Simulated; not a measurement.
# MoS2/WS2 (heterobilayer): band edges against the vacuum level

Wanted: ionisation potential and electron affinity of MoS2/WS2 (heterobilayer) from density functionals and G0W0.

Program: an electronic-structure code. Level of theory: density functionals and G0W0, plane waves, PAW, Coulomb interaction cut off across the vacuum. Results are calculated unless marked as measured.

### 1. Starting point

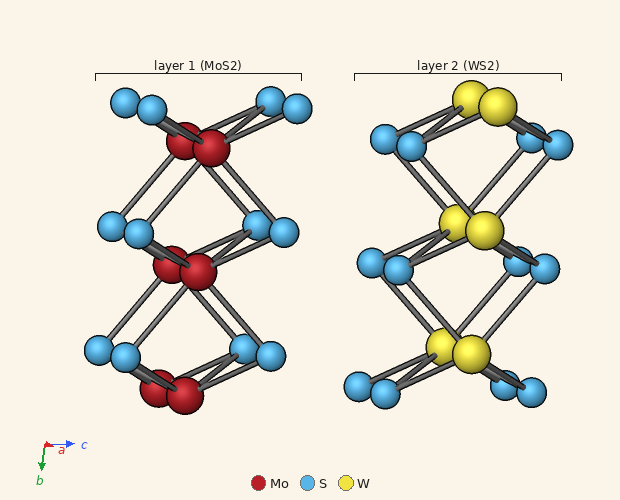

The starting structure, seen from the side, with the c axis across the page (molybdenum red, sulfur blue, tungsten yellow). 2×3×1 cells are drawn.

The cell holds 6 atoms: 1 Mo, 4 S and 1 W. Its edges and angles: a = 3.116 Å, b = 3.116 Å, c = 41.200 Å, α = 90.0°, β = 90.0°, γ = 120.0°. Regions: layer 1 (MoS2), 3 atoms (1 Mo and 2 S); layer 2 (WS2), 3 atoms (1 W and 2 S). Vacuum lies along c.

The structure was relaxed with PBEsol-D3(BJ). The runs that relaxed it are not among those shown. Spin-orbit coupling is left out unless a step names it. The default PAW set here is soft_2. Its files were made with PBE. The Coulomb interaction is cut off across the vacuum.

### 2. PBEsol, 9×9×1 mesh

The cheap functional maps the bands first; the places of the edges decide which points the dearer methods must see.

This step: DFT, PBEsol, plane waves, PAW.

Input file input.yaml:

```yaml
crystal:
  lattice:
    - [3.1162077438, 0.0, 0.0]
    - [-1.5581038719, 2.6987150696, 0.0]
    - [0.0, 0.0, 41.2]
  atoms:
    - { symbol: Mo, position: [0.3333333333, 0.6666666667, 0.428487749] }
    - { symbol: S, position: [0.6666666667, 0.3333333333, 0.4664047126] }
    - { symbol: S, position: [0.6666666667, 0.3333333333, 0.3905527484] }
    - { symbol: W, position: [0.6666666667, 0.3333333333, 0.5712390979] }
    - { symbol: S, position: [0.3333333333, 0.6666666667, 0.6094472516] }
    - { symbol: S, position: [0.3333333333, 0.6666666667, 0.5330444421] }
  periodic: [true, true, false]
kpoints:
  mp_grid: { grid: [9, 9, 1] }
  band_path:
    path:
      - [0, 0, 0]
      - [0.5, 0, 0]
      - [0.3333333333333, 0.3333333333333, 0]
      - [0, 0, 0]
    npoints: 10
hamiltonian:
  xc: pbesol
scf:
  occupations: { method: fermi_dirac, width: 0.02 }
  n_extra_bands: 6
output:
  eigenvalues: true
  write_density: true
  write_potential: true
  elf: true
  volumetric_format: npy
```

The run is started by

```sh
dft run input.yaml --threads 3 --pin off --max-ram 92160MiB --backend cuda --events-out ev --progress --plain --runs-dir out --devices 1 --max-vram 13GiB  # rebuilt from the run's record
```

Numbers of over 12 decimals in the logs are rounded to 6 here.

The log of the run:

```text
scf.n_extra_bands = 6 over 26 filled bands (N_el = 52.0): the run solves 32 bands
GPUs: using 1 of 1 available (devices: 1).
Engine: dft, x86_64-unknown-linux-gnu
Pseudopotentials: kind: paw
Pseudopotential: Mo, paw, valence charge 14, recommended cutoff 420 eV (normal), Mo.paw
Pseudopotential: S, paw, valence charge 6, recommended cutoff 420 eV (normal), S.paw
Pseudopotential: W, paw, valence charge 14, recommended cutoff 420 eV (normal), W.paw
Functional definition: PBEsol
  exchange = pbesol_x
  correlation = pbesol_c
device memory: the entry about to start is reckoned to put 3.0 GiB on a device that reports 42.1 GiB free (of which the cap on the GPU budget leaves the run 13.0 GiB)
GPU FFT provider: cuFFT
GPU libraries: cuBLAS 13.8.2, cuFFT 12.4.0, cuSOLVER 12.3.4
Crystal: 6 atoms, lattice volume = 346.482 Å³
Basis set: ecut = 420 eV, 6725 PW (Γ)
Bands: 32, of which v1, the nominal top of the filled ones, is band 26 counted from 1 (25 counted from 0)
Symmetry: 6 space group operations
Space group: P3m1 (ITA 156), of the structure as read, at distance tolerance 7.0e-5 Å
k-points: 12 of 81 (time reversal used)
Non-local potential: Mo, projectors of the file, l = 0: 3, l = 1: 2, l = 2: 2, l = 3: 1
Non-local potential: S, projectors of the file, l = 0: 2, l = 1: 2, l = 2: 2
Non-local potential: W, projectors of the file, l = 0: 3, l = 1: 2, l = 2: 2, l = 3: 1
PAW form: soft (Blöchl's): semilocal exchange-correlation on the pseudo side does not see the compensation charge
PAW frozen core: Mo, regenerated for the run's functional, and the local potential with it (the file was generated under x = pbe(κ = 0.804, μ = 0.219515), c = pbe(β = 0.066725))
PAW frozen core: S, regenerated for the run's functional, and the local potential with it (the file was generated under x = pbe(κ = 0.804, μ = 0.219515), c = pbe(β = 0.066725))
PAW frozen core: W, regenerated for the run's functional, and the local potential with it (the file was generated under x = pbe(κ = 0.804, μ = 0.219515), c = pbe(β = 0.066725))
PAW one-centre angular grid: Mo, 590 points (default); XC on 64 Gauss nodes
PAW one-centre angular grid: S, 110 points (default); XC on 64 Gauss nodes
PAW one-centre angular grid: W, 590 points (default); XC on 64 Gauss nodes
Initial density: superposition of atomic densities (neutral atoms: chi_scale 0, normalization atom), corrected by the library's trained network
Initial wavefunctions: pseudopotential atomic-orbital guess
GPU buffer pool allocated for 165888 grid points (all kernels)
GPU transforms: local potential and band sums: pruned to the plane-wave sphere, on 24×24×288
Functional: x = pbesol(κ = 0.804, μ = 0.123457), c = pbesol(β = 0.046)
SCF iter   1: F=—  HF=-18699.179185 eV  |F-HF|=—  |Δ(HF+E_count)|=         —  Δρ=4.48e-3  dr2=1.42e-1  ethr=1.77e-3  ⟨swp⟩=16.7  Hψ=3226  notcnv=0
preconditioner: auto → Resta (q_TF=auto, 1.989 Å⁻¹)  ε∞=3.1  [insulator: Δε(μ)=1.159 eV  Ē_g=8.224 eV  σ=0.020 eV  W_gap=1.00  n_scr=26 (ndim 8)  ℏωp=12.0 eV  f_vac=0.692  D(μ)=0.00/eV (n_scr^D=0)  ε∞_Penn≈3.1  vacuum switching on, ρ_ref=4.9e-3 e/Å³]
SCF iter   2: F=—  HF=-18699.178178 eV  |F-HF|=—  |Δ(HF+E_count)|=   1.01e-3  Δρ=2.67e-3  dr2=8.09e-2  ethr=2.72e-4  ⟨swp⟩=4.8  Hψ=1033  notcnv=0  defer=24
SCF iter   3: F=—  HF=-18699.170114 eV  |F-HF|=—  |Δ(HF+E_count)|=   8.06e-3  Δρ=1.44e-3  dr2=4.42e-3  ethr=1.56e-4  ⟨swp⟩=3.8  Hψ=639  notcnv=0  defer=24
SCF iter   4: F=—  HF=-18699.172637 eV  |F-HF|=—  |Δ(HF+E_count)|=   2.52e-3  Δρ=7.28e-4  dr2=3.14e-3  ethr=8.49e-6  ⟨swp⟩=3.8  Hψ=911  notcnv=0  defer=24
SCF iter   5: F=—  HF=-18699.172854 eV  |F-HF|=—  |Δ(HF+E_count)|=   2.17e-4  Δρ=1.92e-4  dr2=3.40e-4  ethr=6.04e-6  ⟨swp⟩=2.5  Hψ=690  notcnv=0  defer=24
SCF iter   6: F=—  HF=-18699.172907 eV  |F-HF|=—  |Δ(HF+E_count)|=   5.26e-5  Δρ=9.36e-5  dr2=1.27e-4  ethr=6.53e-7  ⟨swp⟩=3.0  Hψ=709  notcnv=0  defer=24
SCF iter   7: F=—  HF=-18699.172878 eV  |F-HF|=—  |Δ(HF+E_count)|=   2.90e-5  Δρ=4.47e-5  dr2=2.36e-5  ethr=2.45e-7  ⟨swp⟩=2.8  Hψ=642  notcnv=0  defer=24
SCF iter   8: F=—  HF=-18699.173140 eV  |F-HF|=—  |Δ(HF+E_count)|=   2.63e-4  Δρ=2.28e-5  dr2=3.87e-6  ethr=4.55e-8  ⟨swp⟩=2.8  Hψ=679  notcnv=0  defer=24
SCF iter   9: F=—  HF=-18699.173140 eV  |F-HF|=—  |Δ(HF+E_count)|=   3.55e-8  Δρ=1.10e-5  dr2=7.96e-7  ethr=7.45e-9  ⟨swp⟩=3.4  Hψ=762  notcnv=0  defer=24
SCF iter  10: F=-18699.173140 eV  HF=-18699.173140 eV  |F-HF|=1.86e-8  |Δ(HF+E_count)|=   1.73e-7  Δρ=3.81e-6  dr2=8.95e-8  ethr=1.92e-10  ⟨swp⟩=12.1  Hψ=1991  notcnv=0
SCF 1 converged in 10 iterations: F = -18699.173140 eV  dr2 = 8.95e-8
[...]
device memory: the entry about to start is reckoned to put 3.9 GiB on a device that reports 42.0 GiB free (of which the cap on the GPU budget leaves the run 13.0 GiB)
NSCF: frozen V_eff on 31 k-points
WARN: The output density's exchange-correlation potential varies sharply where the density is thin. Do not read a vacuum level from v_tot or v_xc, or from such a field of the output density. On a cell that repeats whose density bears no net charge and no dipole along the vacuum's axis use v_es (v_loc + v_h of the components); under efield.dipole_correction with no amplitude use v_es + v_field, which holds any externa [...]
SCF converged after 10 iterations
Free energy (F): -18699.173140 eV
Harris-Foulkes:  -18699.173140 eV  (|F-HF|=1.86e-8)
Internal energy: -18699.173140 eV  (E = F + TS)
E sigma→0 (E₀):  -18699.173140 eV
Fermi energy:    -4.681164 eV
--- Per-component energies (eV) ---
  E_band       = -1200.540181
  E_kinetic    = 1326.842516
  E_local      = -196623.597868  (includes V_loc(G=0)·N_el)
  E_nonlocal   = 261.962543
  E_hartree    = 97474.066022
  E_xc         = -835.854768
  E_vxc        = -821.483596  (∫ρ·V_xc dr)
  E_paw        = -13916.623576  (= ΣΔE_a)
  E_vpaw       = -292.360593  (= ΣTr[D̂ρ^β])
  E_aug_tail   = -0.000034  (compensation charges beyond the density's cutoff)
  E_ewald      = 93613.353135
  E_core_change = 0.678889  (= ΣΔE_core)
  E_smearing   = -0.000000  (= −TS)
  E_closure    = 0.000000  (closes the sum)
  Σ components = -18699.173140   (vs F -18699.173140, Δ=0.00e0)
--- Band table (eV; the first three rows and the last of 12) ---
  k-point 0: bands = [... 22 lower, -7.2443, -7.2443, -6.2371, -5.2408, -2.9901, -2.9901, -2.7691, -2.7691, ... 2 higher]
  k-point 1: bands = [... 22 lower, -7.2089, -6.8013, -6.2593, -5.5930, -3.1965, -3.1491, -2.9896, -2.9443, ... 2 higher]
  k-point 2: bands = [... 22 lower, -7.4696, -7.0095, -6.6028, -6.4983, -3.7652, -3.3781, -3.2908, -3.0062, ... 2 higher]
  k-point 11: bands = [... 22 lower, -8.0960, -8.0924, -5.9686, -5.7265, -4.0228, -3.6676, -3.2119, -2.2905, ... 2 higher]
```

Run time: 13 s. Hardware: 1 × NVIDIA H100 80GB HBM3 (shared by 6 runs) with 3 threads of AMD EPYC 7R13 (Zen 3), shared host; peak memory 1 GiB.

Numbers from this step:

| Item | Value |
| --- | --- |
| filled bands | 26 |
| gap | 1.079 eV |
| valence top at | Γ |
| conduction bottom at | k = (0.167, 0.167, 0.000) |
| least direct gap | 1.704 eV |
| cell height | 41.2 Å |
| thickness between outer atoms | 9.018 Å |
| ionisation potential (top face) | 5.215 eV |
| electron affinity (top face) | 4.135 eV |

The gap is indirect, with the least direct gap 0.62 eV higher.

The planar mean of the electrostatic potential energy oscillates, so the rows of the table below give means over windows of 1.93 Å about each position, cut where the curve ends. Its maxima inside the range that stand out by 2 % of the span (Å: eV): -3.9: -12.3, -2.0: -12.4, 0.0: -1.32, 2.0: -12.6, 3.9: -12.6. Its minima: -4.4: -14.2, -3.0: -25.0, -1.6: -14.2, 1.6: -14.3, 3.0: -23.9, 4.3: -14.2.

Planar mean of the electrostatic potential energy against height above the sheet's middle; means over each step:

```tsv
height above the sheet's middle (Å)	planar mean of the electrostatic potential energy (eV)
-10.48	0.0259
-8.55	0.0253
-6.62	-0.217
-4.69	-10.3
-2.76	-18.5
-0.83	-8.12
1.10	-9.93
3.03	-18.3
4.96	-8.67
6.89	-0.128
8.82	-0.0263
10.75	-0.0260
```

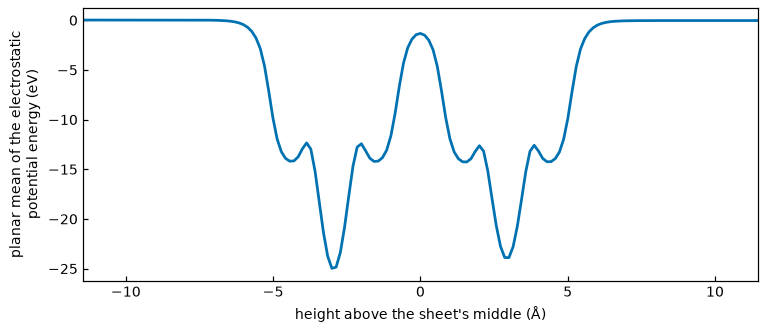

Planar mean of the electrostatic potential energy, plotted against height above the sheet's middle.

### 3. HSE06, 9×9×1 mesh

HSE06 mixes in a quarter of exact exchange at short range. Exchange couples all pairs of k points, which makes a full band path dear, so levels are read on the mesh and at chosen points.

This step: DFT, HSE06, plane waves, PAW.

Edit input.yaml of step 2 so:

```diff
@@ -17,11 +17,11 @@
     path:
-      - [0, 0, 0]
-      - [0.5, 0, 0]
-      - [0.3333333333333, 0.3333333333333, 0]
-      - [0, 0, 0]
-    npoints: 10
+      - [0.0, 0.0, 0.0]
+      - [0.5, 0.0, 0.0]
+      - [0.3333333333, 0.3333333333, 0.0]
+      - [0.1666666667, 0.1666666667, 0.0]
+    npoints: 1
 hamiltonian:
-  xc: pbesol
+  xc: hse06
 scf:
-  occupations: { method: fermi_dirac, width: 0.02 }
+  occupations: { method: fixed }
   n_extra_bands: 6
@@ -29,5 +29 @@
   eigenvalues: true
-  write_density: true
-  write_potential: true
-  elf: true
-  volumetric_format: npy
```

The log of the run:

```text
[...]
GPUs: using 1 of 1 available (devices: 1).
[...]
davidson cushion auto → on  (no smearing: the cushion is to keep the highest requested band from converging to the state above it; pin scf.eigensolver.cushion to override)
[...]
GPU FFT provider: cuFFT
GPU libraries: cuBLAS 13.8.2, cuFFT 12.4.0, cuSOLVER 12.3.4
Crystal: 6 atoms, lattice volume = 346.482 Å³
Basis set: ecut = 420 eV, 6725 PW (Γ)
Bands: 32, of which v1, the nominal top of the filled ones, is band 26 counted from 1 (25 counted from 0)
[... 1 set-up line left out ...]
[...]
k-points: 12 of 81 (time reversal used)
[...]
GPU buffer pool allocated for 165888 grid points (all kernels)
[...]
SCF iter   1: F=—  HF=-18953.991184 eV  |F-HF|=—  |Δ(HF+E_count)|=         —  Δρ=3.40e-3  dr2=6.40e-2  ethr=1.77e-3  ⟨swp⟩=7.9  Hψ=2031  notcnv=0
[...]
NSCF: frozen V_eff on 4 k-points
hybrid SCF converged: 2 outer / 15 inner (+7 warm-up), last move |dexx| = 1.56e-6 eV, tail = 3.88e-8 eV
Stability not checked: this state was not tested for a lower state beside it, because the functional holds exact exchange (a hybrid, or Hartree-Fock), whose exchange loop this test does not read (fock_operator; see scf.lower_state_search)
Free energy (F): -18959.159573 eV
Frozen-core exchange: fock
[...]
Internal energy: -18959.159573 eV  (E = F + TS)
E sigma→0 (E₀):  -18959.159573 eV
Fermi energy:    -5.621198 eV
[...]
--- Band table (eV; the first three rows and the last of 12) ---
  k-point 0: bands = [... 22 lower, -7.8223, -7.8223, -6.6805, -5.6212, -2.6483, -2.6483, -2.4438, -2.4438, ... 2 higher]
  k-point 1: bands = [... 22 lower, -7.8324, -7.4273, -6.7221, -6.0060, -2.8894, -2.8115, -2.6978, -2.6304, ... 2 higher]
  k-point 2: bands = [... 22 lower, -8.1641, -7.6775, -7.1173, -6.9832, -3.5127, -3.1238, -2.9933, -2.7099, ... 2 higher]
  k-point 11: bands = [... 22 lower, -8.9078, -8.8975, -6.3493, -6.0774, -3.9161, -3.4901, -2.8043, -1.8117, ... 2 higher]
  the weakly bound empty levels are not read free of the cell's end (exact_exchange)
```

Elapsed: 54 s, on 1 × NVIDIA H100 80GB HBM3 (shared by 6 runs) with 3 threads; peak memory 1.9 GiB.

This step gave:

```yaml
gap: 1.679 eV
valence_top_at: Γ
conduction_bottom_at: k = (0.167, 0.167, 0.000)
least_direct_gap: 2.161 eV
cell_height: 41.2 Å
thickness_between_outer_atoms: 9.018 Å
ionisation_potential_top_face: 5.600 eV
electron_affinity_top_face: 3.921 eV
exact_exchange_fraction: 0.25
```

The gap stands +0.60 eV against PBEsol.

### 4. G0W0@PBEsol, 304 bands, 9×9×1 mesh

Now the one-shot GW correction: screening in the RPA, then the self-energy of the levels asked for.

This step: G0W0 on PBEsol, plane waves, PAW.

Edit input.yaml of step 3 so:

```diff
@@ -15,15 +15,11 @@
   mp_grid: { grid: [9, 9, 1] }
-  band_path:
-    path:
-      - [0.0, 0.0, 0.0]
-      - [0.5, 0.0, 0.0]
-      - [0.3333333333, 0.3333333333, 0.0]
-      - [0.1666666667, 0.1666666667, 0.0]
-    npoints: 1
 hamiltonian:
-  xc: hse06
+  xc: pbesol
 scf:
   occupations: { method: fixed }
-  n_extra_bands: 6
-output:
-  eigenvalues: true
+gw:
+  n_empty_bands: 278
+  ecut_chi: 50
+  qp_bands: [v2, c2]
+  qp_kpoints: band_edges
+  screening: { model: contour_deformation }
```

The log of the run:

```text
GPUs: using 1 of 1 available (devices: 1).
[...]
GPU FFT provider: cuFFT
GPU libraries: cuBLAS 13.8.2, cuFFT 12.4.0, cuSOLVER 12.3.4
Crystal: 6 atoms, lattice volume = 346.482 Å³
Basis set: ecut = 420 eV, 6725 PW (Γ)
Bands: 32, of which v1, the nominal top of the filled ones, is band 26 counted from 1 (25 counted from 0)
[... 1 set-up line left out ...]
[...]
k-points: 12 of 81 (time reversal used)
[...]
1    28     -3.1490   -13.8523    -3.7739   -18.5353  0.7430    -2.2176    -2.2398  root
[...]
11    25     -5.9685   -19.0154     0.7483   -18.6087  0.7438    -5.6285    -5.6269  root
    11    26     -5.7265   -18.9324     0.7443   -18.4207  0.7554    -5.4946    -5.4939  root
    11    27     -4.0227   -16.1725    -3.4739   -20.6762  0.7396    -2.9684    -2.9929  root
    11    28     -3.6676   -15.8619    -3.3797   -20.1497  0.7587    -2.7433    -2.7595  root
[key lines of the parts left out:]
SCF converged after 10 iterations
Free energy (F): -18699.173140 eV
Fermi energy:    -5.240719 eV
```

The job ended after 52 s (1 × NVIDIA H100 80GB HBM3 (shared by 6 runs) with 3 threads; peak memory 1.8 GiB).

Numbers from this step:

```
bands summed                                 : 304
plane waves in the screening matrix          : 269
G0W0 gap on the mesh                         : 1.757 eV
k of the valence top                         : 0, 0, 0
k of the conduction bottom                   : 0.1111, 0.2222, 0
starting gap on the mesh                     : 1.169 eV
least direct G0W0 gap on the computed points : 2.501 eV
```

The gap on the mesh goes from 1.17 eV to 1.76 eV, a correction of +0.59 eV. Between the two edge states, bare exchange in place of the xc potential would open the gap by 4.99 eV, and correlation takes back 4.41 eV. The start differs from the 1.08 eV found before because this mesh misses an edge.

### 5. G0W0@PBEsol, 697 bands, 9×9×1 mesh

Another rung: the empty bands reach about as high as the screening cutoff, so the two stay in balance.

Edit input.yaml of step 4 so:

```diff
@@ -19,5 +19,6 @@
   occupations: { method: fixed }
+  convergence: { dr2_threshold: 1.0e-10 }
 gw:
-  n_empty_bands: 278
-  ecut_chi: 50
+  n_empty_bands: 671
+  ecut_chi: 90.0
   qp_bands: [v2, c2]
```

The log of the run:

```text
GPUs: using 1 of 1 available (devices: 1).
[...]
GPU FFT provider: cuFFT
GPU libraries: cuBLAS 13.8.2, cuFFT 12.4.0, cuSOLVER 12.3.4
Crystal: 6 atoms, lattice volume = 346.482 Å³
Basis set: ecut = 420 eV, 6725 PW (Γ)
Bands: 32, of which v1, the nominal top of the filled ones, is band 26 counted from 1 (25 counted from 0)
[... 1 set-up line left out ...]
[...]
k-points: 12 of 81 (time reversal used)
[...]
2    28     -3.3773   -14.3878    -3.9456   -18.9422  0.7295    -2.7594    -2.7686  root
[...]
11    25     -5.9679   -19.0153     0.4633   -18.6086  0.7381    -5.9113    -5.9113  root
    11    26     -5.7259   -18.9325     0.4492   -18.4207  0.7498    -5.7885    -5.7884  root
    11    27     -4.0221   -16.1724    -3.7836   -20.6762  0.7325    -3.2913    -3.3019  root
    11    28     -3.6671   -15.8619    -3.6991   -20.1497  0.7521    -3.0721    -3.0783  root
[key lines of the parts left out:]
SCF converged after 15 iterations
Free energy (F): -18699.173140 eV
Fermi energy:    -5.240111 eV
```

Wall time 3.4 min (1 × NVIDIA H100 80GB HBM3 (shared by 6 runs) with 3 threads); peak memory 3.2 GiB; 5.6 min of CPU time.

Numbers from this step:

* bands summed: 697
* plane waves in the screening matrix: 717
* G0W0 gap on the mesh: 1.817 eV
* k of the valence top: 0, 0, 0
* k of the conduction bottom: 0.1111, 0.2222, 0
* starting gap on the mesh: 1.169 eV
* least direct G0W0 gap on the computed points: 2.486 eV

Against the run with 9×9×1 mesh, 278 empty bands, screening to 50 eV, the gap moves by +0.06 eV.

### 6. Edges on one scale

Energies in eV below the vacuum level of the top face. Times are wall times on 1 × NVIDIA H100 80GB HBM3 (shared by 6 runs) with 3 threads of AMD EPYC 7R13 (Zen 3), shared host, good to a factor of about two.

```tsv
level	mesh	ionisation potential	electron affinity	difference	time
PBEsol	9×9×1	5.21	4.14	1.08	13 s
HSE06	9×9×1	5.60	3.92	1.68	54 s
G0W0@PBEsol, 304 bands	9×9×1	4.97	3.21	1.76	52 s
G0W0@PBEsol, 697 bands	9×9×1	5.30	3.48	1.82	3.4 min
```

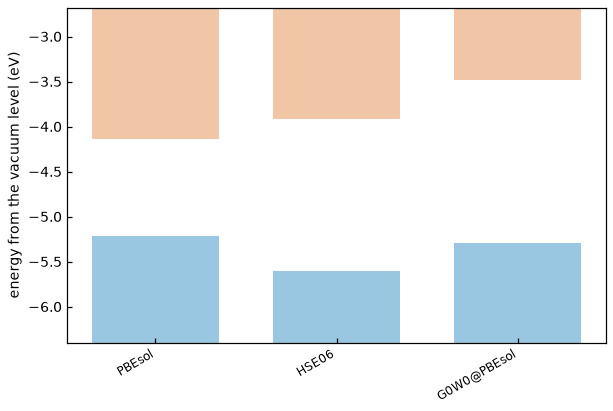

Valence (lower) and conduction (upper) bands against the vacuum level.

### 7. Results

```yaml
pbesol: IP 5.21 eV, EA 4.14 eV
hse06: IP 5.60 eV, EA 3.92 eV
g0w0_pbesol_697_bands_short_of_the_band_limit: IP 5.30 eV, EA 3.48 eV
estimated_g0w0_limit: IP 5.55 eV, EA 3.69 eV
known_limits: not at the basis limit; coarse mesh for a sheet; no spin-orbit coupling
```

What this shows: From 304 to 697 bands the ionisation potential grows by +0.33 eV while the gap changes by +0.06 eV. A line in one over the bands estimates limits of 5.55 eV and 3.69 eV. The sheet has a dipole: the vacuum levels of its two faces differ (by 0.05 eV in one of the runs), so the bottom face's values shift. The 9×9×1 mesh misses a band edge: over a band path and the mesh of a run apart the PBEsol gap is 1.08 eV, so the G0W0 gap over the zone may lie about 0.09 eV below its value on the mesh. Absolute G0W0 levels, the valence edge above all, usually converge more slowly with bands than the gap, and all values hold for this one mesh. The mesh in the plane is coarse for a sheet; gap and any exciton binding can still move on denser ones. The many-body steps are scalar-relativistic: spin-orbit coupling is not in them.

[Paths, hosts, dates, memory and timing lines, banners, echoed tables and standing remarks are left out of the program output.]

[Logs are printed without paths, hosts, clocks, repeated set-up lines and the standing remarks that a program may print on its own settings, such as how far it seeks lower states.]

[Runs of the session that timed out or met a known fault of the program may be left out.]

[Cells called generated may have been cut or substituted from an entry of the Crystallography Open Database or the Materials Project.]

[Hosts, paths, dates, database ids (printed as entryN), source tags and the programs' standing remarks are cut or masked in the printed files.]
